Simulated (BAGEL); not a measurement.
# GeSiH5Cl (SMILES [SiH3][GeH2][Cl]): HF/3-21G (density fitting with qzvpp-jkfit)

What is the energy change on altering one bond length of GeSiH5Cl at HF/3-21G (density fitting with qzvpp-jkfit)? 

The results are computed with BAGEL 1.2.2.

## (1) The molecule

GeSiH5Cl has 8 atoms, charge 0, and is taken as a singlet. SMILES: `[SiH3][GeH2][Cl]`. Geometry: relaxed at PBE0-D4/def2-TZVP.

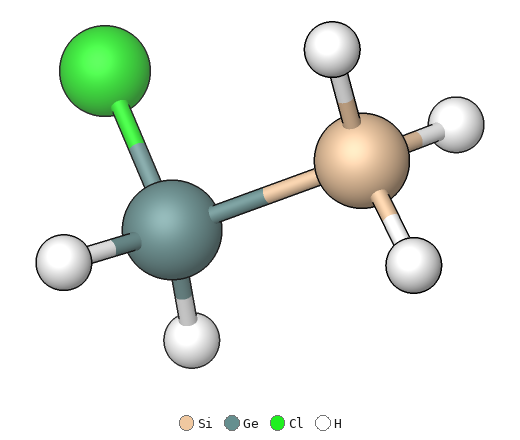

Viewed from a chosen angle; silicon light orange, germanium teal, chlorine green, hydrogen white.

## (2) A single-point energy at HF/3-21G (density fitting with qzvpp-jkfit)

job.json reads:

```json
{ "bagel": [

{
  "title": "molecule",
  "basis": "3-21g",
  "df_basis": "qzvpp-jkfit",
  "angstrom": "true",
  "geometry": [
    { "atom": "Si", "xyz": [   -0.863600,    0.827300,   -0.302500 ] },
    { "atom": "Ge", "xyz": [    0.738300,   -0.882000,    0.118400 ] },
    { "atom": "Cl", "xyz": [    1.963100,   -0.183700,    1.766200 ] },
    { "atom": "H", "xyz": [   -1.744900,    0.416200,   -1.427300 ] },
    { "atom": "H", "xyz": [   -0.149800,    2.078700,   -0.658900 ] },
    { "atom": "H", "xyz": [   -1.678500,    1.035600,    0.920200 ] },
    { "atom": "H", "xyz": [    1.703100,   -1.135200,   -1.051200 ] },
    { "atom": "H", "xyz": [    0.124600,   -2.213900,    0.579200 ] }
  ]
},
{ "title": "hf" },
{ "title": "print", "file": "orbitals.molden", "orbitals": "true" }

]}
```

The run is started by

```
$ BAGEL_NUM_THREADS=1 BAGEL job.json > job.out
```

Output:

```text
* using 1 threads per process

  ===============================================================
  ===============================================================

  *** Geometry ***

  { "atom" : "Si", "xyz" : [     -1.631967,      1.563370,     -0.571642 ] },
  { "atom" : "Ge", "xyz" : [      1.395185,     -1.666738,      0.223744 ] },
  { "atom" : "Cl", "xyz" : [      3.709721,     -0.347143,      3.337634 ] },
  { "atom" : "H", "xyz" : [     -3.297383,      0.786504,     -2.697206 ] },
  { "atom" : "H", "xyz" : [     -0.283081,      3.928174,     -1.245141 ] },
  { "atom" : "H", "xyz" : [     -3.171905,      1.957000,      1.738926 ] },
  { "atom" : "H", "xyz" : [      3.218393,     -2.145217,     -1.986480 ] },
  { "atom" : "H", "xyz" : [      0.235460,     -4.183665,      1.094529 ] },

  Number of auxiliary basis functions:      612

  Since a DF basis is specified, we compute 2- and 3-index integrals:
    o Being stored without compression. Storage requirement is 0.016 GB

  Number of basis functions:       58
  Number of electrons      :       68

    * METHOD: MOLECULE                             0.52

  *** RHF ***

  === Nuclear Repulsion ===
   338.3656431849

      * DIIS with orbital gradients will be used.

  === RHF iteration (3-21g) ===
      0      -2812.90117156          0.00768616           0.13
      1      -2812.94819918          0.00263729           0.13
      2      -2812.95275215          0.00060922           0.13
      3      -2812.95308021          0.00005767           0.13
      4      -2812.95308495          0.00001915           0.13
      5      -2812.95308547          0.00000445           0.13
      6      -2812.95308550          0.00000088           0.13
      7      -2812.95308550          0.00000015           0.13
      8      -2812.95308550          0.00000004           0.13
      9      -2812.95308550          0.00000002           0.13
     10      -2812.95308550          0.00000000           0.13
    * SCF iteration converged.

    * Permanent dipole moment:
           (    0.860000,     0.282109,     1.018970) a.u.

    * METHOD: HF                                   1.73

    * METHOD: PRINT                                0.02

  ===============================================================
```

It took 2.4 s on 1 thread of Arm Neoverse N1, shared host; peak memory 0.12 GiB.

## (3) The distorted shape, same level

input.json reads:

```json
{ "bagel" : [

{
  "title" : "molecule",
  "basis" : "3-21g",
  "df_basis" : "qzvpp-jkfit",
  "angstrom" : "true",
  "geometry" : [
    { "atom" : "Si", "xyz" : [   -1.346022,    0.953906,    0.282326 ] },
    { "atom" : "Ge", "xyz" : [    0.255878,   -0.755394,    0.703226 ] },
    { "atom" : "Cl", "xyz" : [    1.480678,   -0.057094,    2.351026 ] },
    { "atom" : "H", "xyz" : [   -2.227322,    0.542806,   -0.842474 ] },
    { "atom" : "H", "xyz" : [   -0.632222,    2.205306,   -0.074074 ] },
    { "atom" : "H", "xyz" : [   -2.160922,    1.162206,    1.505026 ] },
    { "atom" : "H", "xyz" : [    1.703100,   -1.135200,   -1.051200 ] },
    { "atom" : "H", "xyz" : [   -0.357822,   -2.087294,    1.164026 ] }
  ]
},
{ "title" : "hf" },
{ "title" : "print", "file" : "orbitals.molden", "orbitals" : "true" }

]}
```

The run is started by

```
$ BAGEL_NUM_THREADS=1 BAGEL input.json > input.out
```

Output:

```text
* using 1 threads per process

  ===============================================================
  ===============================================================

  *** Geometry ***

  { "atom" : "Si", "xyz" : [     -2.543613,      1.802621,      0.533519 ] },
  { "atom" : "Ge", "xyz" : [      0.483539,     -1.427488,      1.328905 ] },
  { "atom" : "Cl", "xyz" : [      2.798076,     -0.107892,      4.442795 ] },
  { "atom" : "H", "xyz" : [     -4.209029,      1.025755,     -1.592045 ] },
  { "atom" : "H", "xyz" : [     -1.194726,      4.167424,     -0.139980 ] },
  { "atom" : "H", "xyz" : [     -4.083551,      2.196251,      2.844087 ] },
  { "atom" : "H", "xyz" : [      3.218393,     -2.145217,     -1.986480 ] },
  { "atom" : "H", "xyz" : [     -0.676186,     -3.944414,      2.199690 ] },

  Number of auxiliary basis functions:      612

  Since a DF basis is specified, we compute 2- and 3-index integrals:
    o Being stored without compression. Storage requirement is 0.016 GB

  Number of basis functions:       58
  Number of electrons      :       68

    * METHOD: MOLECULE                             0.52

  *** RHF ***

  === Nuclear Repulsion ===
   333.7563969392

      * DIIS with orbital gradients will be used.

  === RHF iteration (3-21g) ===
      0      -2812.81317561          0.00848423           0.13
      1      -2812.86765473          0.00312542           0.13
      2      -2812.87376185          0.00067909           0.13
      3      -2812.87420296          0.00011089           0.13
      4      -2812.87421827          0.00003906           0.13
      5      -2812.87422027          0.00000727           0.13
      6      -2812.87422035          0.00000168           0.13
      7      -2812.87422035          0.00000033           0.13
      8      -2812.87422035          0.00000008           0.13
      9      -2812.87422035          0.00000003           0.13
     10      -2812.87422035          0.00000001           0.13
    * SCF iteration converged.

    * Permanent dipole moment:
           (    1.179850,     0.124315,     0.644779) a.u.

    * METHOD: HF                                   1.72

    * METHOD: PRINT                                0.02

  ===============================================================
```

Run time: 2.4 s. Hardware: 1 thread of Arm Neoverse N1, shared host; peak memory 0.12 GiB.

## (4) Summary of results

Level: HF/3-21G (density fitting with qzvpp-jkfit).

```
                                                          quantity           value
                                         first shape: total energy  -2812.95309 Eh
                                        first shape: dipole moment          3.46 D
                                          first shape: HOMO energy       -10.99 eV
                                          first shape: LUMO energy         2.40 eV
                                        first shape: HOMO–LUMO gap        13.39 eV
                                     distorted shape: total energy  -2812.87422 Eh
                                    distorted shape: dipole moment          3.43 D
                                      distorted shape: HOMO energy       -10.17 eV
                                      distorted shape: LUMO energy         1.21 eV
                                    distorted shape: HOMO–LUMO gap        11.38 eV
energy change with the Ge2–H7 bond stretched from 1.537 to 2.306 Å        2.146 eV
```

What this shows: With the Ge2–H7 bond stretched from 1.537 to 2.306 Å the energy rises by 2.15 eV (207 kJ/mol). The first shape isn't relaxed at this level, so the change isn't measured from a minimum.
